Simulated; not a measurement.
**Lattice dynamics of ZrPbO3 (model cell, started as cubic perovskite with Zr in the octahedra)**

Task: relax ZrPbO3 (model cell, started as cubic perovskite with Zr in the octahedra), then find its harmonic phonons.

Calculated with an electronic-structure code; DFT LDA, scalar-relativistic, plane waves, PAW; PAW set soft_1.

## 1. The structure

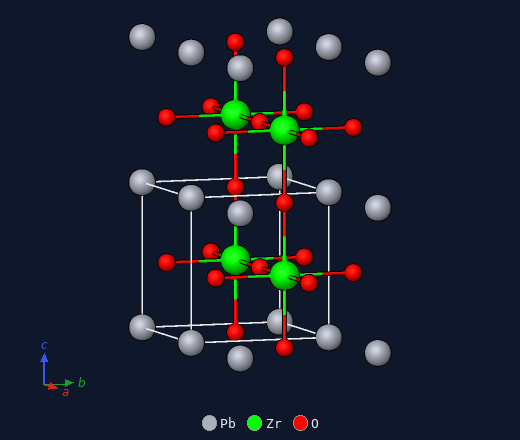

Start, viewed slightly off an axis; lead light grey, zirconium green, oxygen red. 2×1×2 cells are drawn. Some periodic images of atoms are drawn too.

## 2. Bringing the structure to rest

Harmonic phonons are second derivatives at a point where the forces vanish, and they are wanted at zero stress, so atoms and cell are relaxed first.

The input, input.yaml:

```yaml
crystal:
  lattice:
    - [4.14, 0.0, 0.0]
    - [0.0, 4.14, 0.0]
    - [0.0, 0.0, 4.14]
  atoms:
    - { symbol: Pb, position: [0.0, 0.0, 0.0] }
    - { symbol: Zr, position: [0.5, 0.5, 0.5] }
    - { symbol: O, position: [0.5, 0.5, 0.0] }
    - { symbol: O, position: [0.5, 0.0, 0.5] }
    - { symbol: O, position: [0.0, 0.5, 0.5] }
kpoints:
  mp_grid: { grid: [8, 8, 8] }
hamiltonian:
  xc: lda
  pseudopotentials: { kind: paw, paw: { folder: soft_1 }, xc_functional: pbe }
scf:
  occupations: { method: gaussian, width: 0.02 }
output:
  forces: true
  stress: true
  eigenvalues: true
relax:
  adjacent_minimum: "off"
  f_tol: 0.005
  max_steps: 80
  cell: { stress_tol: 0.05 }
```

The run is started by

```console
dft run input.yaml --threads 4 --pin off --max-ram 16384MiB --backend cpu --events-out ev --progress --plain --runs-dir out
```

Numbers of over 12 decimals in the logs are rounded to 6 here.

What it wrote:

```text
Engine: dft, aarch64-unknown-linux-gnu
Pseudopotentials: kind: paw
Pseudopotential: Pb, paw, valence charge 14, recommended cutoff 420 eV (normal), soft_1/Pb.paw
Pseudopotential: Zr, paw, valence charge 12, recommended cutoff 420 eV (normal), soft_1/Zr.paw
Pseudopotential: O, paw, valence charge 6, recommended cutoff 420 eV (normal), soft_1/O.paw
Functional definition: SPW92
  exchange = slater_x
  correlation = pw_c
Crystal: 5 atoms, lattice volume = 70.958 Å³
Basis set: ecut = 420 eV, 1357 PW (Γ)
Bands: 27, of which v1, the nominal top of the filled ones, is band 22 counted from 1 (21 counted from 0)
Symmetry: 48 space group operations
Space group: Pm-3m (ITA 221), of the structure as read, at distance tolerance 4.1e-5 Å
k-points: 35 of 512
Non-local potential: Pb, projectors of the file, l = 0: 2, l = 1: 2, l = 2: 2, l = 3: 1
Non-local potential: Zr, projectors of the file, l = 0: 3, l = 1: 2, l = 2: 2, l = 3: 1
Non-local potential: O, projectors of the file, l = 0: 2, l = 1: 2, l = 2: 1
PAW form: soft (Blöchl's): semilocal exchange-correlation on the pseudo side does not see the compensation charge
PAW frozen core: Pb, regenerated for the run's functional, and the local potential with it (the file was generated under x = pbe(κ = 0.804, μ = 0.219515), c = pbe(β = 0.066725))
PAW frozen core: Zr, regenerated for the run's functional, and the local potential with it (the file was generated under x = pbe(κ = 0.804, μ = 0.219515), c = pbe(β = 0.066725))
PAW frozen core: O, regenerated for the run's functional, and the local potential with it (the file was generated under x = pbe(κ = 0.804, μ = 0.219515), c = pbe(β = 0.066725))
PAW one-centre angular grid: Pb, 590 points (default); XC on 64 Gauss nodes
PAW one-centre angular grid: Zr, 590 points (default); XC on 64 Gauss nodes
PAW one-centre angular grid: O, 110 points (default); XC on 64 Gauss nodes
Initial density: superposition of atomic densities (chi_scale 0.1, normalization cell, long waves kept (reshape's long-wave potential 0.00 eV rms))
Initial wavefunctions: pseudopotential atomic-orbital guess
Functional: x = slater, c = lda
SCF iter   1: F=—  HF=-17353.685408 eV  |F-HF|=—  |Δ(HF+E_count)|=         —  Δρ=5.53e-2  dr2=3.93e0  ethr=3.10e-3  ⟨swp⟩=6.5  Hψ=4147  notcnv=0
preconditioner: auto → Resta (q_TF=auto, 2.519 Å⁻¹)  ε∞=4.4  [insulator: Δε(μ)=2.478 eV  Ē_g=15.536 eV  σ=0.020 eV  W_gap=1.00  n_scr=18 (ndim 8)  ℏωp=28.6 eV  f_vac=0.000  D(μ)=0.00/eV (n_scr^D=0)  ε∞_Penn≈4.4]
SCF iter   2: F=—  HF=-17352.683168 eV  |F-HF|=—  |Δ(HF+E_count)|=    1.00e0  Δρ=3.18e-2  dr2=1.16e0  ethr=3.10e-3  ⟨swp⟩=3.3  Hψ=1907  notcnv=0  defer=35
SCF iter   3: F=—  HF=-17352.247413 eV  |F-HF|=—  |Δ(HF+E_count)|=   4.36e-1  Δρ=4.93e-3  dr2=3.45e-2  ethr=2.63e-3  ⟨swp⟩=3.8  Hψ=1984  notcnv=0  defer=35
SCF iter   4: F=—  HF=-17352.237184 eV  |F-HF|=—  |Δ(HF+E_count)|=   1.02e-2  Δρ=1.45e-3  dr2=1.15e-3  ethr=7.85e-5  ⟨swp⟩=3.1  Hψ=1703  notcnv=0  defer=35
SCF iter   5: F=—  HF=-17352.237222 eV  |F-HF|=—  |Δ(HF+E_count)|=   3.82e-5  Δρ=3.09e-4  dr2=5.89e-5  ethr=2.61e-6  ⟨swp⟩=2.3  Hψ=1464  notcnv=0  defer=35
SCF iter   6: F=—  HF=-17352.237222 eV  |F-HF|=—  |Δ(HF+E_count)|=   5.08e-7  Δρ=4.33e-5  dr2=1.05e-6  ethr=1.34e-7  ⟨swp⟩=2.0  Hψ=1351  notcnv=0  defer=35
SCF iter   7: F=-17352.237222 eV  HF=-17352.237222 eV  |F-HF|=4.59e-9  |Δ(HF+E_count)|=   1.80e-7  Δρ=5.83e-6  dr2=2.42e-8  ethr=2.27e-10  ⟨swp⟩=11.0  Hψ=4647  notcnv=0
SCF 1 converged in 7 iterations: F = -17352.237222 eV  dr2 = 2.42e-8
  greatest PAW one-centre occupation: 0.994 electrons in one spin orbital (limit 2), on the Zr atom at site 1 (counted from 0), in its partial waves of l = 0
relax step   1: F+E_penalty+E_count = -17352.23722243 eV  Δ(F+E_penalty+E_count) = +0.000e0 eV  max|allowed force component| = 4.189e-29 eV/Å  Δτ_max = 0.0000 Å  P = -3.958 GPa  Ω = 70.958 Å³  (7 SCF iters, dr2 threshold 1.00e-7 eV, accepted)
Crystal: 5 atoms, lattice volume = 68.627 Å³
Initial density: handed on by an earlier stage of this run
Initial wavefunctions: those handed on with the density
iter 1 solved again at ethr=4.14e-5 eV; its pass at ethr=3.10e-3 eV (dr2=1.82e-2 eV) is discarded
SCF iter   1: F=—  HF=-17352.264843 eV  |F-HF|=—  |Δ(HF+E_count)|=         —  Δρ=5.08e-3  dr2=1.87e-2  ethr=4.14e-5  ⟨swp⟩=1.6  Hψ=6111  notcnv=0
preconditioner: auto → Resta (q_TF=auto, 2.533 Å⁻¹)  ε∞=4.4  [insulator: Δε(μ)=2.439 eV  Ē_g=15.777 eV  σ=0.020 eV  W_gap=1.00  n_scr=18 (ndim 8)  ℏωp=29.0 eV  f_vac=0.000  D(μ)=0.00/eV (n_scr^D=0)  ε∞_Penn≈4.4]
SCF iter   2: F=—  HF=-17352.260076 eV  |F-HF|=—  |Δ(HF+E_count)|=   4.77e-3  Δρ=1.93e-3  dr2=4.13e-3  ethr=4.14e-5  ⟨swp⟩=2.6  Hψ=1528  notcnv=0
SCF iter   3: F=—  HF=-17352.258579 eV  |F-HF|=—  |Δ(HF+E_count)|=   1.50e-3  Δρ=4.18e-4  dr2=2.56e-4  ethr=9.38e-6  ⟨swp⟩=2.1  Hψ=1465  notcnv=0
SCF iter   4: F=—  HF=-17352.258483 eV  |F-HF|=—  |Δ(HF+E_count)|=   9.66e-5  Δρ=7.19e-5  dr2=4.97e-6  ethr=5.82e-7  ⟨swp⟩=2.2  Hψ=1309  notcnv=0
iter 5 did not close the SCF: its close was put off for the readings that it lacked (scf_convergence_deferred on its scf_iter line)
SCF iter   5: F=-17352.258482 eV  HF=-17352.258482 eV  |F-HF|=3.54e-8  |Δ(HF+E_count)|=   9.56e-7  Δρ=1.48e-5  dr2=1.50e-7  ethr=1.13e-8  ⟨swp⟩=2.3  Hψ=1422  notcnv=0
SCF iter   6: F=-17352.258482 eV  HF=-17352.258482 eV  |F-HF|=2.28e-9  |Δ(HF+E_count)|=   7.61e-9  Δρ=2.49e-6  dr2=3.66e-9  ethr=3.41e-10  ⟨swp⟩=3.3  Hψ=4136  notcnv=0
SCF 2 converged in 6 iterations: F = -17352.258482 eV  dr2 = 3.66e-9
  greatest PAW one-centre occupation: 0.995 electrons in one spin orbital (limit 2), on the Zr atom at site 1 (counted from 0), in its partial waves of l = 0
relax step   2: F+E_penalty+E_count = -17352.25848188 eV  Δ(F+E_penalty+E_count) = -2.126e-2 eV  max|allowed force component| = 1.228e-29 eV/Å  Δτ_max = 0.0000 Å  P = +2.072 GPa  Ω = 68.627 Å³  energy of the carried Pulay correction = +6.280e-3 eV  (6 SCF iters, dr2 threshold 5.00e-7 eV, accepted)
Crystal: 5 atoms, lattice volume = 69.410 Å³
iter 1 solved again at ethr=5.72e-6 eV; its pass at ethr=3.10e-3 eV (dr2=2.52e-3 eV) is discarded
SCF iter   1: F=—  HF=-17352.261975 eV  |F-HF|=—  |Δ(HF+E_count)|=         —  Δρ=1.78e-3  dr2=2.33e-3  ethr=5.72e-6  ⟨swp⟩=2.3  Hψ=5735  notcnv=0
preconditioner: auto → Resta (q_TF=auto, 2.529 Å⁻¹)  ε∞=4.4  [insulator: Δε(μ)=2.340 eV  Ē_g=15.711 eV  σ=0.020 eV  W_gap=1.00  n_scr=18 (ndim 8)  ℏωp=28.9 eV  f_vac=0.000  D(μ)=0.00/eV (n_scr^D=0)  ε∞_Penn≈4.4]
SCF iter   2: F=—  HF=-17352.261385 eV  |F-HF|=—  |Δ(HF+E_count)|=   5.90e-4  Δρ=6.70e-4  dr2=5.11e-4  ethr=5.31e-6  ⟨swp⟩=2.3  Hψ=1349  notcnv=0
SCF iter   3: F=—  HF=-17352.261201 eV  |F-HF|=—  |Δ(HF+E_count)|=   1.85e-4  Δρ=1.50e-4  dr2=3.37e-5  ethr=1.16e-6  ⟨swp⟩=2.2  Hψ=1349  notcnv=0
SCF iter   4: F=—  HF=-17352.261190 eV  |F-HF|=—  |Δ(HF+E_count)|=   1.09e-5  Δρ=2.63e-5  dr2=6.55e-7  ethr=7.65e-8  ⟨swp⟩=2.1  Hψ=1279  notcnv=0
iter 5 did not close the SCF: its close was put off for the readings that it lacked (scf_convergence_deferred on its scf_iter line)
SCF iter   5: F=-17352.261189 eV  HF=-17352.261189 eV  |F-HF|=9.45e-9  |Δ(HF+E_count)|=   1.57e-7  Δρ=5.98e-6  dr2=2.47e-8  ethr=1.49e-9  ⟨swp⟩=2.2  Hψ=1589  notcnv=0
SCF iter   6: F=-17352.261189 eV  HF=-17352.261189 eV  |F-HF|=4.47e-10  |Δ(HF+E_count)|=   3.82e-9  Δρ=1.09e-6  dr2=7.47e-10  ethr=5.62e-11  ⟨swp⟩=1.9  Hψ=2881  notcnv=0
the search or the solves at the SCF's close seem to have found levels that the self-consistency loop had missed (the run counts 2). By its estimate they hold under 1e-12 electrons; where the run keeps them, the occupations were computed again with them
SCF 3 converged in 6 iterations: F = -17352.261189 eV  dr2 = 7.47e-10
relax step   3: F+E_penalty+E_count = -17352.26118946 eV  Δ(F+E_penalty+E_count) = -2.708e-3 eV  max|allowed force component| = 4.575e-29 eV/Å  Δτ_max = 0.0000 Å  P = -0.071 GPa  Ω = 69.410 Å³  energy of the carried Pulay correction = +4.146e-3 eV  (6 SCF iters, dr2 threshold 5.00e-7 eV, accepted)
[...]
relax step   4: F+E_penalty+E_count = -17352.26126699 eV  Δ(F+E_penalty+E_count) = -7.753e-5 eV  max|allowed force component| = 7.520e-30 eV/Å  Δτ_max = 0.0000 Å  P = -0.001 GPa  Ω = 69.384 Å³  energy of the carried Pulay correction = +4.217e-3 eV  (6 SCF iters, dr2 threshold 1.28e-8 eV, accepted)
[...]
relax step   5: F+E_penalty+E_count = -17352.25756793 eV  Δ(F+E_penalty+E_count) = +3.699e-3 eV  max|allowed force component| = 9.861e-30 eV/Å  Δτ_max = 0.0000 Å  P = -0.098 GPa  Ω = 69.384 Å³  stress off target by 9.75e-2 GPa  SCF on the basis re-selected at this cell (its energy is not comparable with the rows above)  (6 SCF iters)
[...]
relax step   6: F+E_penalty+E_count = -17352.25767730 eV  Δ(F+E_penalty+E_count) = -1.094e-4 eV  max|allowed force component| = 7.849e-30 eV/Å  Δτ_max = 0.0000 Å  P = -0.001 GPa  Ω = 69.347 Å³  energy of the carried Pulay correction = +9.814e-5 eV  (6 SCF iters, dr2 threshold 2.38e-8 eV, accepted)
iter 1 solved again at ethr=2.30e-8 eV; its pass at ethr=3.10e-3 eV (dr2=1.01e-5 eV) is discarded
SCF iter   1: F=—  HF=-17352.257521 eV  |F-HF|=—  |Δ(HF+E_count)|=         —  Δρ=6.49e-6  dr2=4.17e-9  ethr=2.30e-8  ⟨swp⟩=3.3  Hψ=7534  notcnv=0
preconditioner: auto → Resta (q_TF=auto, 2.529 Å⁻¹)  ε∞=4.4  [insulator: Δε(μ)=2.365 eV  Ē_g=15.718 eV  σ=0.020 eV  W_gap=1.00  n_scr=18 (ndim 8)  ℏωp=28.9 eV  f_vac=0.000  D(μ)=0.00/eV (n_scr^D=0)  ε∞_Penn≈4.4]
SCF iter   2: F=—  HF=-17352.257518 eV  |F-HF|=—  |Δ(HF+E_count)|=   3.18e-6  Δρ=3.08e-6  dr2=8.05e-10  ethr=9.48e-12  ⟨swp⟩=2.3  Hψ=1738  notcnv=0
iter 3 did not close the SCF: its close was put off for the readings that it lacked (scf_convergence_deferred on its scf_iter line)
SCF iter   3: F=-17352.257518 eV  HF=-17352.257518 eV  |F-HF|=3.64e-12  |Δ(HF+E_count)|=  2.15e-10  Δρ=4.97e-7  dr2=2.66e-11  ethr=1.83e-12  ⟨swp⟩=2.0  Hψ=1540  notcnv=0
iter 4 did not close the SCF: its close was put off for the readings that it lacked (scf_convergence_deferred on its scf_iter line)
SCF iter   4: F=-17352.257518 eV  HF=-17352.257518 eV  |F-HF|=3.64e-12  |Δ(HF+E_count)|=  3.64e-12  Δρ=2.34e-8  dr2=1.94e-13  ethr=1.00e-12  ⟨swp⟩=1.0  Hψ=945  notcnv=0
iter 5 did not close the SCF: its close was put off for the readings that it lacked (scf_convergence_deferred on its scf_iter line)
SCF iter   5: F=-17352.257518 eV  HF=-17352.257518 eV  |F-HF|=0.00e0  |Δ(HF+E_count)|=    0.00e0  Δρ=6.24e-9  dr2=1.12e-14  ethr=1.00e-12  ⟨swp⟩=1.0  Hψ=945  notcnv=0
iter 6 did not close the SCF: its close was put off for the readings that it lacked (scf_convergence_deferred on its scf_iter line)
SCF iter   6: F=-17352.257518 eV  HF=-17352.257518 eV  |F-HF|=3.64e-12  |Δ(HF+E_count)|=  3.64e-12  Δρ=2.49e-9  dr2=4.33e-15  ethr=1.00e-12  ⟨swp⟩=1.0  Hψ=945  notcnv=0
SCF iter   7: F=-17352.257518 eV  HF=-17352.257518 eV  |F-HF|=3.64e-12  |Δ(HF+E_count)|=  3.64e-12  Δρ=3.77e-10  dr2=9.72e-17  ethr=1.00e-12  ⟨swp⟩=2.0  Hψ=2339  notcnv=0
SCF 7 converged in 7 iterations: F = -17352.257518 eV  dr2 = 9.72e-17
relax step   7: F+E_penalty+E_count = -17352.25751786 eV  Δ(F+E_penalty+E_count) = +1.594e-4 eV  max|allowed force component| = 1.189e-29 eV/Å  Δτ_max = 0.0000 Å  P = -0.002 GPa  Ω = 69.347 Å³  stress off target by 2.16e-3 GPa  SCF on the basis re-selected at this cell (its energy is not comparable with the rows above)  (7 SCF iters)
basis re-selected at this cell: Δ(F+E_penalty+E_count) = +1.594e-4 eV, ΔP = -0.002 GPa vs the last step (what re-selecting the basis moved, of the pressure what is left beyond the Pulay correction that the steps carried, after the strain that the cell walked since its last selection, with what the two solves' SCF thresholds leave and, on support functions, any second-order correction that the steps lacked; it is no m [...]
SCF converged after 7 iterations
Free energy (F): -17352.257518 eV
Harris-Foulkes:  -17352.257518 eV  (|F-HF|=3.64e-12)
Internal energy: -17352.257518 eV  (E = F + TS)
E sigma→0 (E₀):  -17352.257518 eV
Fermi energy:    10.968796 eV
--- Per-component energies (eV) ---
  E_band       = -110.515715
  E_kinetic    = 1113.217621
  E_local      = -2391.421077  (includes V_loc(G=0)·N_el)
  E_nonlocal   = 548.241301
  E_hartree    = 855.115809
  E_xc         = -572.311557
  E_vxc        = -596.720144  (∫ρ·V_xc dr)
  E_paw        = -13398.299593  (= ΣΔE_a)
  E_vpaw       = -494.067377  (= ΣTr[D̂ρ^β])
  E_aug_tail   = 0.002343  (compensation charges beyond the density's cutoff)
  E_ewald      = -3507.385905
  E_core_change = 0.583541  (= ΣΔE_core)
  E_smearing   = -0.000000  (= −TS)
  E_closure    = 0.000000  (closes the sum)
  Σ components = -17352.257518   (vs F -17352.257518, Δ=0.00e0)
--- Forces (eV/Å), atoms counted from 1 ---
  atom   1  Pb     0.00000000    -0.00000000     0.00000000
  atom   2  Zr    -0.00000000    -0.00000000    -0.00000000
  atom   3  O      0.00000000     0.00000000    -0.00000000
  atom   4  O     -0.00000000    -0.00000000     0.00000000
  atom   5  O     -0.00000000    -0.00000000     0.00000000
  max |Σ_I F_I| component: 8.94e-30 eV/Å
--- Stress (GPa, compression-positive) ---
       -0.002156       0.000000       0.000000
        0.000000      -0.002156       0.000000
        0.000000       0.000000      -0.002156
  P = ⅓ Tr σ = -0.0022 GPa (-0.022 kbar)
--- Band table (eV; the first three rows and the last of 35) ---
  k-point 0: bands = [... 18 lower, 8.6921, 9.4279, 9.4279, 9.4279, 13.5092, 13.5092, 13.5092, 16.3548, ... 1 higher]
  k-point 1: bands = [... 18 lower, 8.6540, 8.9911, 9.3989, 9.3989, 13.5154, 13.8340, 13.8340, 15.4991, ... 1 higher]
  k-point 2: bands = [... 18 lower, 8.5644, 8.7240, 9.3726, 9.3726, 13.5306, 14.0691, 14.5163, 14.5163, ... 1 higher]
  k-point 34: bands = [... 18 lower, 6.2056, 9.7360, 9.7360, 9.7360, 15.5405, 15.5405, 15.5405, 17.2421, ... 1 higher]
--- Relaxed structure (5 steps of the walk, 5 accepted, 2 SCFs on fresh bases) ---
  F+E_penalty+E_count = -17352.25751786 eV   max|allowed force component| = 1.189e-29 eV/Å   (the final SCF, on the basis selected at the relaxed cell)
  cell:  # Å, volume = 69.3471 Å³
    - [4.108432, 0, 0]
    - [0, 4.108432, 0.0]
    - [0, 0.0, 4.108432]
  atoms:
    - { symbol: Pb, position: [0, 0, 0] }
    - { symbol: Zr, position: [0.5, 0.5, 0.5] }
    - { symbol: O, position: [0.5, 0.5, 0] }
    - { symbol: O, position: [0.5, 0, 0.5] }
    - { symbol: O, position: [0, 0.5, 0.5] }
```

Wall time 9.2 s (4 threads of Arm Neoverse V1, shared host); peak memory 0.41 GiB.

Step by step:

```tsv
step	energy less that of the first step (eV)	largest force component (eV/Å)	pressure (GPa)	volume (Å³)
1	0.0000	0.0000	-3.96	70.96
2	-0.0213	0.0000	2.07	68.63
3	-0.0240	0.0000	-0.07	69.41
4	-0.0240	0.0000	0.00	69.38
5*	-0.0203	0.0000	-0.10	69.38
6	-0.0205	0.0000	0.00	69.35
7*	-0.0203	0.0000	0.00	69.35
```

Relaxation steps marked * repeat the geometry before them on a plane-wave basis chosen anew for their cell, so energy and pressure can jump there.

Forces are held to the 48 operations that the run works with; a distortion that breaks them can't arise in this run.

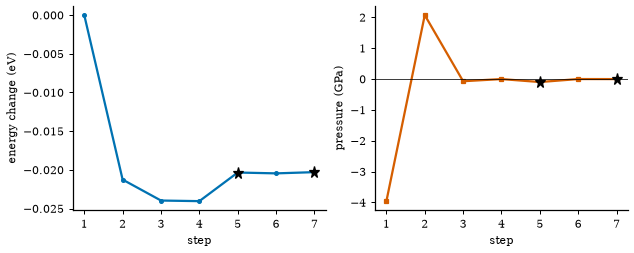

Energy and pressure along the relaxation. Stars mark steps on a basis chosen anew.

```tsv
conventional cell, symmetrised	before	after	change
a (Å)	4.140	4.108	-0.8 %
b (Å)	4.140	4.108	-0.8 %
c (Å)	4.140	4.108	-0.8 %
volume (Å³/atom)	14.19	13.87	-2.3 %
```

Final coordinates:

```
Pb Zr O
1.0
     4.10843    0.00000    0.00000
     0.00000    4.10843    0.00000
     0.00000    0.00000    4.10843
Pb Zr O
1 1 3
Cartesian
  0.0000 0.0000 0.0000
  2.0542 2.0542 2.0542
  2.0542 2.0542 0.0000
  2.0542 0.0000 2.0542
  0.0000 2.0542 2.0542
```

Numbers from this step:

```
pressure           : -0.002156 GPa
gap on the k-mesh  : 2.365 eV
volume per atom    : 13.87 Å³
direct gap on mesh : 2.365 eV
```

In this step the volume went from 14.19 to 13.87 Å³/atom.

## 3. Tight relaxation, k-mesh 8×8×8

Phonons need a cell at rest on their own settings, so the relaxation is repeated with tight tolerances on forces and stress on the k mesh and occupations of the first response run.

Edit input.yaml of step 2 so:

```diff
@@ -2,5 +2,5 @@
   lattice:
-    - [4.14, 0.0, 0.0]
-    - [0.0, 4.14, 0.0]
-    - [0.0, 0.0, 4.14]
+    - [4.108431557, 0.0, 0.0]
+    - [0.0, 4.108431557, 0.0]
+    - [0.0, 0.0, 4.108431557]
   atoms:
@@ -17,3 +17,3 @@
 scf:
-  occupations: { method: gaussian, width: 0.02 }
+  occupations: { method: fixed }
 output:
@@ -22,6 +22,10 @@
   eigenvalues: true
+  write_density: true
+  write_potential: true
+  elf: true
+  volumetric_format: npy
 relax:
   adjacent_minimum: "off"
-  f_tol: 0.005
-  max_steps: 80
-  cell: { stress_tol: 0.05 }
+  f_tol: 0.001
+  max_steps: 60
+  cell: { stress_tol: 0.01 }
```

What it wrote:

```text
[...]
Crystal: 5 atoms, lattice volume = 69.347 Å³
Basis set: ecut = 420 eV, 1357 PW (Γ)
Bands: 27, of which v1, the nominal top of the filled ones, is band 22 counted from 1 (21 counted from 0)
Symmetry: 48 space group operations
[...]
k-points: 35 of 512
[...]
cell:  # Å, volume = 69.3471 Å³
    - [4.108431557, 0.0, 0.0]
    - [0.0, 4.108431557, 0.0]
    - [0.0, 0.0, 4.108431557]
  atoms:
    - { symbol: Pb, position: [0.0, 0.0, 0.0] }
    - { symbol: Zr, position: [0.500000, 0.500000, 0.500000] }
    - { symbol: O, position: [0.500000, 0.500000, 0.0] }
    - { symbol: O, position: [0.500000, 0.0, 0.500000] }
    - { symbol: O, position: [0.0, 0.500000, 0.500000] }
[key lines of the parts left out:]
SCF converged after 6 iterations
Free energy (F): -17352.257518 eV
Fermi energy:    9.786129 eV
P = ⅓ Tr σ = -0.0022 GPa (-0.022 kbar)
```

Elapsed: 3.1 s, on 4 threads; peak memory 0.4 GiB; 11 s of CPU time.

Little changed from the start: no atom moved by 0.005 Å and no cell edge by 0.1 %.

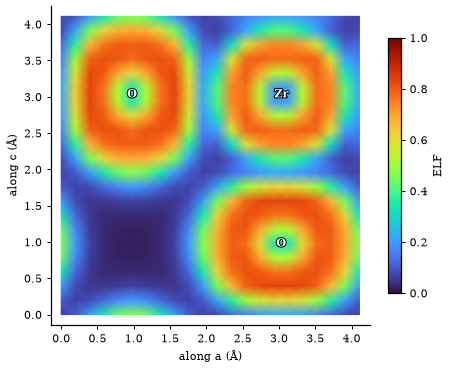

ELF in the ac plane at fractional y = 0.500, with atoms of Zr and O within 0.2 Å of it. It is the smooth field of the valence electrons, not physical close to the nuclei. The map starts off the cell's origin, so that atoms lie inside it.

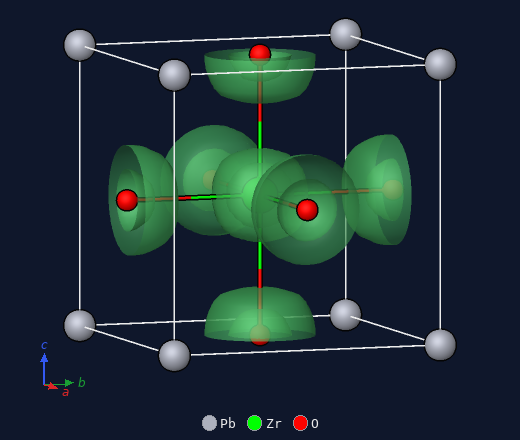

Surface of ELF = 0.75.

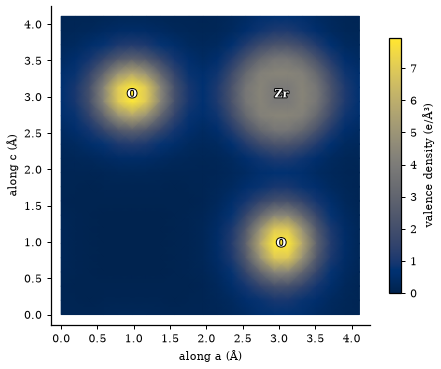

Valence density in the ac plane at fractional y = 0.500, with atoms of Zr and O within 0.2 Å of it. It is the smooth field of the valence electrons, not physical close to the nuclei. The map starts off the cell's origin, so that atoms lie inside it.

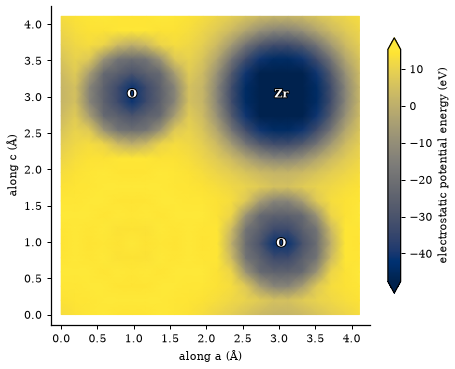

Electrostatic potential energy in the ac plane at fractional y = 0.500, with atoms of Zr and O within 0.2 Å of it. With pseudopotentials it is smooth inside the atoms' cores, unlike the true potential. The map starts off the cell's origin, so that atoms lie inside it.

The forces vanish by symmetry and the pressure is -0.002 GPa, within the tolerances set. The cell now holds 13.87 Å³/atom.

[end of part 1 of 3]

[Logs are printed without paths, hosts, clocks, repeated set-up lines and the standing remarks that a program may print on its own settings, such as how far it seeks lower states.]

[Hosts, paths, dates, database ids (printed as entryN), source tags and the programs' standing remarks are cut or masked in the printed files.]
